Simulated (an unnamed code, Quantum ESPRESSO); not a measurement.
# C(111), Cl on both faces, 5 bilayers against a metal electrode: the electrode's level over the Fermi level at a withheld member of a series

Method. Quantum ESPRESSO 7.5, PBE, GBRV ultrasoft. The slab is relaxed neutral, then held. ESM with bc3: vacuum below and a metal electrode about 6 Å above the top atoms. Fermi-Dirac smearing of 0.004 Ry and a dense mesh. Charges are set per cell from the starting area. The slabs take the lattice constants of the bulk relaxed by the same program. The series steps the charge of the slab (positive: electrons removed).

| charge of the slab | electrode's level over the Fermi level (eV) |
| --- | --- |
| 1 ×10¹³ e/cm² | 3.008 |
| 2 ×10¹³ e/cm² | 3.810 |
| 3 ×10¹³ e/cm² | 4.647 |
| 6 ×10¹³ e/cm² | 7.294 |
| 7 ×10¹³ e/cm² | 8.205 |
| 8 ×10¹³ e/cm² | 9.124 |

**Question.** What is the electrode's level over the Fermi level at 4.5 ×10¹³ e/cm²?

**Fit.** The rows at 3 ×10¹³ e/cm² and 6 ×10¹³ e/cm² give a slope of (7.294 − (4.647))/(6 − (3)) = 0.8823, so a straight line gives 5.970 eV. A parabola through these and the row at 2 ×10¹³ e/cm² gives 5.945 eV.

What the calculation gave: 5.950 eV. The line misses by +0.020 and the parabola by −0.005 eV. Both misses are under 5 % of the step from the nearer row.

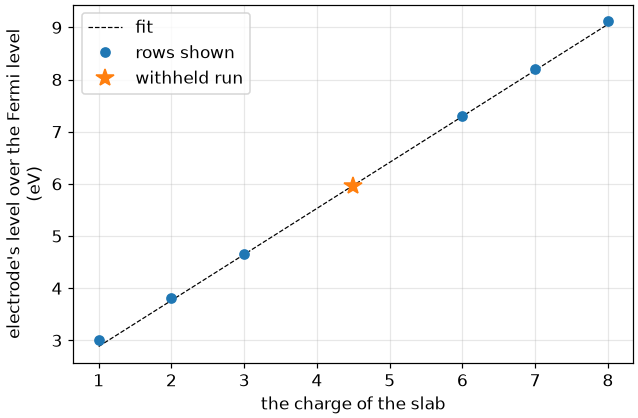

The rows shown, the fit and the withheld run.

Caveats: Vacuum fills the gap; ions don't answer the charge; added electrons can spill towards the electrode at the most negative charges. Members without a usable value, or on the other side of zero field or charge, are not listed.

Wall times in the study that this comes from, which may hold more runs than are used here (Quantum ESPRESSO's pw.x, SCF, PBE, C5Cl, 12 atoms, k-mesh 30×30×1, cutoff 40 Ry): 10 runs, 3.7 to 8.3 min each, on 4 MPI ranks of Arm Neoverse V1, shared host.
